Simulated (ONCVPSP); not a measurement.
Fr: pseudopotential generation (part 2 of 2)

The same run, continued: francium (Fr, Z = 87), core [Xe] 4f14 5d10, reference valence 6s2 6p6 7s1, valence charge 9. Method: ONCV potential, LDA (Perdew-Zunger), fully relativistic, made with ONCVPSP 4.0.1.

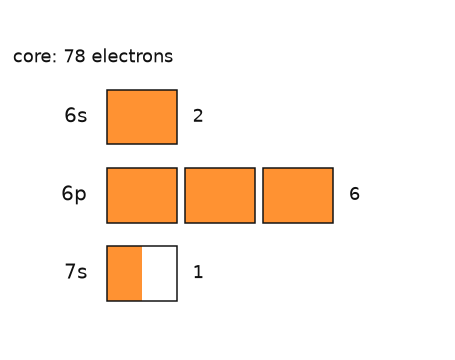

The valence shells of the reference configuration: a box for each of the 2l + 1 orbitals, shaded by the share of the shell that is filled, with the electron count at the right.

**Output (extracts), continued**
```
   1  -2   3.7028459   3.8152723  -0.4089570  -0.0000000   1.0000435   1.0000443
   1   1   3.7028459   3.8152723  -0.5787222   0.0000001   1.0000620   1.0000591
   1  -2   3.7028459   3.8152723   1.6910429   0.0000017   1.0001011   1.0001011
   1   1   3.7028459   3.8152723   1.6221944   0.0000053   1.0001421   1.0001421

   2  -3   3.5087612   3.6152948   0.0500000  -0.0000271   0.9999972   0.9999972
   2   2   3.5087612   3.6152948   0.0401773  -0.0000364   0.9999946   0.9999946

Ghost test for J = L + 1/2

 Testing for bound ghosts
   n   l    E NL Schr. Eq   E Basis Diag.   E Cutoff

   1   0       -1.046975       -1.046964     31.16
   2   0       -0.085929       -0.069229     31.16

   2   1       -0.408957       -0.408921     22.26

   3   2       -0.010588        0.000942     14.89

 Testing for highly-localized positive-energy ghosts
       l    <radius>/rc     E Basis Diag.   E Cutoff

       0        0.865209        3.716024     31.16  WARNING - GHOST(+)

Ghost test for J = L - 1/2

 Testing for bound ghosts
   n   l    E NL Schr. Eq   E Basis Diag.   E Cutoff

   1   0       -1.046975       -1.046964     31.16
   2   0       -0.085929       -0.069229     31.16

   2   1       -0.578722       -0.578677     22.26

   3   2       -0.013643       -0.004054     14.89

 Testing for highly-localized positive-energy ghosts
       l    <radius>/rc     E Basis Diag.   E Cutoff

       0        0.865209        3.716024     31.16  WARNING - GHOST(+)

Test configuration 0

   n   l kap    f        eae           eps        diff
   1   0  -1  2.0000-3716.63269058
   2   0  -1  2.0000 -679.26296563
   2   1  -2  4.0000 -546.99068657
   2   1   1  2.0000 -653.82845872
   3   0  -1  2.0000 -167.50080375
   3   1  -2  4.0000 -131.72478795
   3   1   1  2.0000 -155.96387664
   3   2  -3  6.0000 -108.01274261
   3   2   2  4.0000 -113.06536850
   4   0  -1  2.0000  -40.48108932
   4   1  -2  4.0000  -29.24176672
   4   1   1  2.0000  -35.38338250
   4   2  -3  6.0000  -19.86920650
   4   2   2  4.0000  -21.01154434
   4   3  -4  8.0000   -8.81744484
   4   3   3  6.0000   -9.09760926
   5   0  -1  2.0000   -8.11748836
   5   1  -2  4.0000   -4.91591019
   5   1   1  2.0000   -6.24166212
   5   2  -3  6.0000   -2.03257627
   5   2   2  4.0000   -2.21602244
   6   0  -1  2.0000   -1.04697559   -1.04697513    4.61E-07
   6   1  -2  4.0000   -0.40895704   -0.40895707   -2.41E-08
   6   1   1  2.0000   -0.57872219   -0.57872205    1.37E-07
   7   0  -1  1.0000   -0.08592959   -0.08592914    4.48E-07

    Total energies and differences
      AE_ref= -2.43161610E+04  AE_tst= -2.43161610E+04  dif=  0.00E+00
      PS_ref= -1.99419921E+01  PS_tst= -1.99419921E+01  dif= -1.10E-13
      PSP excitation error=  1.10E-13

Test configuration 1

   n   l kap    f        eae           eps        diff
   1   0  -1  2.0000-3716.83018175
   2   0  -1  2.0000 -679.46031524
   2   1  -2  4.0000 -547.18801379
   2   1   1  2.0000 -654.02578755
   3   0  -1  2.0000 -167.69816137
   3   1  -2  4.0000 -131.92214008
   3   1   1  2.0000 -156.16123072
   3   2  -3  6.0000 -108.21009524
   3   2   2  4.0000 -113.26272066
   4   0  -1  2.0000  -40.67841168
   4   1  -2  4.0000  -29.43907512
   4   1   1  2.0000  -35.58070287
   4   2  -3  6.0000  -20.06650784
   4   2   2  4.0000  -21.20884974
   4   3  -4  8.0000   -9.01474264
   4   3   3  6.0000   -9.29490925
   5   0  -1  2.0000   -8.31460013
   5   1  -2  4.0000   -5.11291677
   5   1   1  2.0000   -6.43874091
   5   2  -3  6.0000   -2.22941221
   5   2   2  4.0000   -2.41288840
   6   0  -1  2.0000   -1.24305203   -1.24320304   -1.51E-04
   6   1  -2  4.0000   -0.60112972   -0.60101566    1.14E-04
   6   1   1  2.0000   -0.77339718   -0.77333728    5.99E-05
   7   0  -1  0.0000   -0.22058531   -0.22058531    0.00E+00

    Total energies and differences
      AE_ref= -2.43161610E+04  AE_tst= -2.43160069E+04  dif=  1.54E-01
      PS_ref= -1.99419921E+01  PS_tst= -1.97878702E+01  dif=  1.54E-01
      PSP excitation error= -1.02E-05

Test configuration 2

   n   l kap    f        eae           eps        diff
   1   0  -1  2.0000-3716.72582293
   2   0  -1  2.0000 -679.35604503
   2   1  -2  4.0000 -547.08375742
   2   1   1  2.0000 -653.92153001
   3   0  -1  2.0000 -167.59388699
   3   1  -2  4.0000 -131.81786914
   3   1   1  2.0000 -156.05695846
   3   2  -3  6.0000 -108.10582391
   3   2   2  4.0000 -113.15844959
   4   0  -1  2.0000  -40.57416005
   4   1  -2  4.0000  -29.33483231
   4   1   1  2.0000  -35.47645247
   4   2  -3  6.0000  -19.96226947
   4   2   2  4.0000  -21.10460880
   4   3  -4  8.0000   -8.91050653
   4   3   3  6.0000   -9.19067175
   5   0  -1  2.0000   -8.21048132
   5   1  -2  4.0000   -5.00886376
   5   1   1  2.0000   -6.33464274
   5   2  -3  6.0000   -2.12546534
   5   2   2  4.0000   -2.30892283
   6   0  -1  2.0000   -1.13958717   -1.13964305   -5.59E-05
   6   1  -2  4.0000   -0.50010655   -0.50006176    4.48E-05
   6   1   1  2.0000   -0.67081719   -0.67079288    2.43E-05
   7   0  -1  0.5000   -0.15413374   -0.15414225   -8.51E-06

    Total energies and differences
      AE_ref= -2.43161610E+04  AE_tst= -2.43161012E+04  dif=  5.98E-02
      PS_ref= -1.99419921E+01  PS_tst= -1.98821633E+01  dif=  5.98E-02
      PSP excitation error= -1.32E-06

Test configuration 3

   n   l kap    f        eae           eps        diff
   1   0  -1  2.0000-3716.68651358
   2   0  -1  2.0000 -679.31673969
   2   1  -2  4.0000 -547.04443640
   2   1   1  2.0000 -653.88219686
   3   0  -1  2.0000 -167.55463141
   3   1  -2  4.0000 -131.77861185
   3   1   1  2.0000 -156.01769681
   3   2  -3  6.0000 -108.06656550
   3   2   2  4.0000 -113.11918922
   4   0  -1  2.0000  -40.53492103
   4   1  -2  4.0000  -29.29559173
   4   1   1  2.0000  -35.43721195
   4   2  -3  6.0000  -19.92302829
   4   2   2  4.0000  -21.06536768
   4   3  -4  8.0000   -8.87126685
   4   3   3  6.0000   -9.15143215
   5   0  -1  2.0000   -8.17122414
   5   1  -2  4.0000   -4.96958679
   5   1   1  2.0000   -6.29537902
   5   2  -3  6.0000   -2.08616663
   5   2   2  4.0000   -2.26962657
   6   0  -1  2.0000   -1.10028576   -1.10021649    6.93E-05
   6   1  -2  4.0000   -0.45982663   -0.45955269    2.74E-04
   6   1   1  2.0000   -0.63115443   -0.63091114    2.43E-04
   7   0  -1  0.0000   -0.11355114   -0.22058531   -1.07E-01
   7   1  -2  0.6667   -0.04508801   -0.04509819   -1.02E-05
   7   1   1  0.3333   -0.05443163   -0.05447081   -3.92E-05

    Total energies and differences
      AE_ref= -2.43161610E+04  AE_tst= -2.43160982E+04  dif=  6.27E-02
      PS_ref= -1.99419921E+01  PS_tst= -1.98793113E+01  dif=  6.27E-02
      PSP excitation error=  6.33E-05

Test configuration 4

   n   l kap    f        eae           eps        diff
   1   0  -1  2.0000-3716.99796713
   2   0  -1  2.0000 -679.62615219
   2   1  -2  4.0000 -547.35395740
   2   1   1  2.0000 -654.19205296
   3   0  -1  2.0000 -167.86301801
   3   1  -2  4.0000 -132.08697644
   3   1   1  2.0000 -156.32618186
   3   2  -3  6.0000 -108.37493480
   3   2   2  4.0000 -113.42759547
   4   0  -1  2.0000  -40.84253323
   4   1  -2  4.0000  -29.60307044
   4   1   1  2.0000  -35.74483429
   4   2  -3  6.0000  -20.23042608
   4   2   2  4.0000  -21.37281416
   4   3  -4  8.0000   -9.17858039
   4   3   3  6.0000   -9.45877120
   5   0  -1  2.0000   -8.47651995
   5   1  -2  4.0000   -5.27392306
   5   1   1  2.0000   -6.60039099
   5   2  -3  6.0000   -2.38801337
   5   2   2  4.0000   -2.57200473
   6   0  -1  2.0000   -1.38047045   -1.38378037   -3.31E-03
   6   1  -2  3.3333   -0.71413999   -0.71660749   -2.47E-03
   6   1   1  1.6667   -0.89858458   -0.90151944   -2.93E-03
   7   0  -1  1.0000   -0.28243566   -0.28245208   -1.64E-05

    Total energies and differences
      AE_ref= -2.43161610E+04  AE_tst= -2.43155440E+04  dif=  6.17E-01
      PS_ref= -1.99419921E+01  PS_tst= -1.93238783E+01  dif=  6.18E-01
      PSP excitation error= -1.14E-03
```

**Key numbers**

- outcome: generated
- cutoffs needed: 5.8 Ha and 18 Ha (the cutoffs at which the residual kinetic energy of the hardest occupied pseudo-wave falls to 1 and 0.1 mHa per electron)
- ghost test: no bound ghost flagged; GHOST(+) flagged for s at 101.1 eV
- largest excitation error: -31 meV (all-electron minus pseudo) for 6s2 6p5 7s1, out of 4 test configurations
- rms error of d²Exc/dni dnj: 7.93 mHa without and 2.92 mHa with the model core
- range over which the phases arctan(r R′/R) at the test radius agree within 0.05 rad (a looser test near the poles than one of phase shifts): s: up to about 3.0 Ha; p3/2: up to about 2.4 Ha; p1/2: up to about 2.2 Ha; d5/2: up to about 1.0 Ha; d3/2: up to about 1.1 Ha; f7/2: not judged, local potential alone; f5/2: not judged, local potential alone
- hardware: 1 CPU thread, shared host
- wall time: 6.4 s

**Notes**

The scattering phases part by more than π/2 and stay apart in p3/2 from about 4.5 Ha: a level there is either far displaced or one that only the pseudo-atom has. Warnings of the program, in the generation or the tests: wellstate: moderately localized bound state found for n= 6 l= 2.
